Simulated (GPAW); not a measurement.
Run report: CH₃GaO, property calculation

- system: CH₃GaO (Ga(CO)H3)
- method: PBE/real-space grid, RKS, scalar-relativistic datasets (GPAW 26.7.0)

The geometry comes from this level: GFN1-xTB.

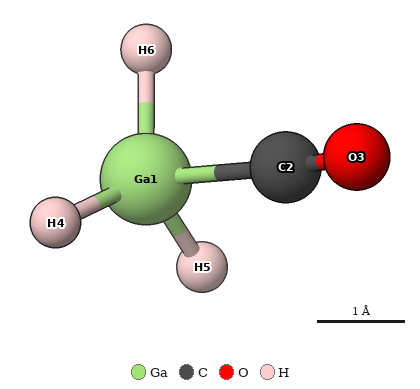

Figure 1. The structure (ball-and-stick view, seen at a tilt; atoms are numbered from 1 in the order of the input). Sticks mark near contacts. Bond lengths as drawn: C–Ga 2.13 Å, C–O 1.12 Å and Ga–H 1.54 Å.

### Input (sp.py)
```python
import numpy as np
from ase.io import read
from ase.units import Debye
from gpaw import GPAW

# Set up the molecule
system = read('gs.xyz')
system.center(vacuum=4.5)

# GPAW settings
calculator = GPAW(mode='fd', maxiter=100, xc='PBE', h=0.18, symmetry='off', txt='gs.txt')
system.calc = calculator

energy = system.get_potential_energy()
print(f'Energy = {energy:.5f} eV')
forces = system.get_forces()
print('Forces (eV/Ang)')
for symbol, f in zip(system.symbols, forces):
    print(f'{symbol:2} {f[0]:9.4f} {f[1]:9.4f} {f[2]:9.4f}')
dipole = system.get_dipole_moment() / Debye
print(f'Dipole                  {np.linalg.norm(dipole):.3f} D')
homo, lumo = calculator.get_homo_lumo()
print(f'HOMO = {homo:.3f} eV')
print(f'LUMO = {lumo:.3f} eV')
print(f'Gap = {lumo - homo:.3f} eV')
```

### File gs.xyz
```
6

Ga    -0.013780     0.006820    -0.811750
C      0.011520     0.019460     1.321310
O      0.042620    -0.030650     2.440900
H      1.520390     0.007120    -0.990510
H     -0.785240     1.327580    -1.012910
H     -0.775520    -1.330330    -0.947040
```

Machine: 1 thread of AMD EPYC (Zen 3), 12 GiB of memory available, shared host.

Launch command:
```bash
python3 -u sp.py | tee sp.out
```

### What the program printed
```
Energy = -27.08538 eV
Forces (eV/Ang)
Ga   -0.0062    0.0240   -0.1392
C    -0.0298    0.0389   -1.3611
O     0.0332   -0.0713    1.7475
H     0.8518    0.0045   -0.0780
H    -0.4343    0.7353   -0.0953
H    -0.4230   -0.7388   -0.0599
Dipole                  1.808 D
HOMO = -7.233 eV
LUMO = -3.078 eV
Gap = 4.155 eV
```

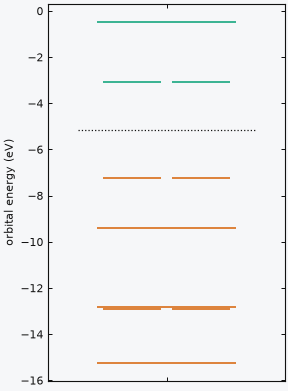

Figure 2. Orbital energies near the frontier; the dotted line parts filled from empty levels, and levels within 0.02 eV of each other stand side by side. Highest filled −7.23 eV, lowest empty −3.08 eV, 4.15 eV apart.

### Summary

| quantity | value |
| --- | --- |
| outcome | converged |
| energy relative to the program's reference atoms | −27.0854 eV |
| largest force | 1.749 eV/Å |
| HOMO | −7.23 eV |
| LUMO | −3.08 eV |
| dipole moment | 1.81 D |
| wall time | 29 s |
| peak memory | 0.68 GiB |
